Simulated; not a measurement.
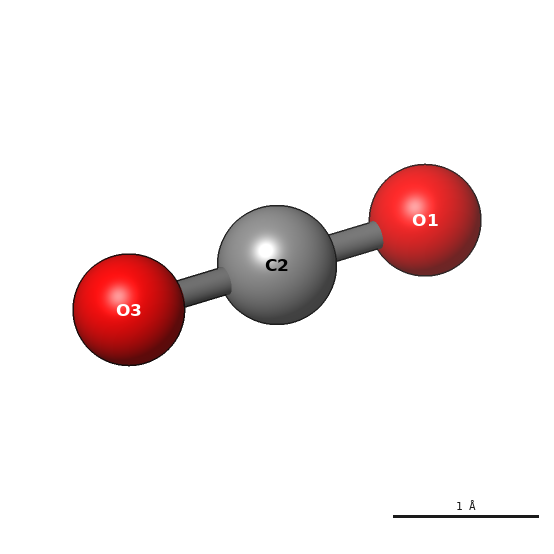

Numbered structure. The computed structure is the end point of a PBE0-D4/def2-TZVP optimisation. No frequency run is at hand to confirm it as a minimum.

What is the geometry at C2?

C2 has 2 neighbours (O1 at 1.16, O3 at 1.16 Å); the arrangement is linear.

The PBE0-D4/def2-TZVP relaxation behind this (3 atoms in its input) took 4.9 s of wall time on 2 threads of Intel Xeon Platinum 8259CL. The host was shared with other jobs. The program was a development build.
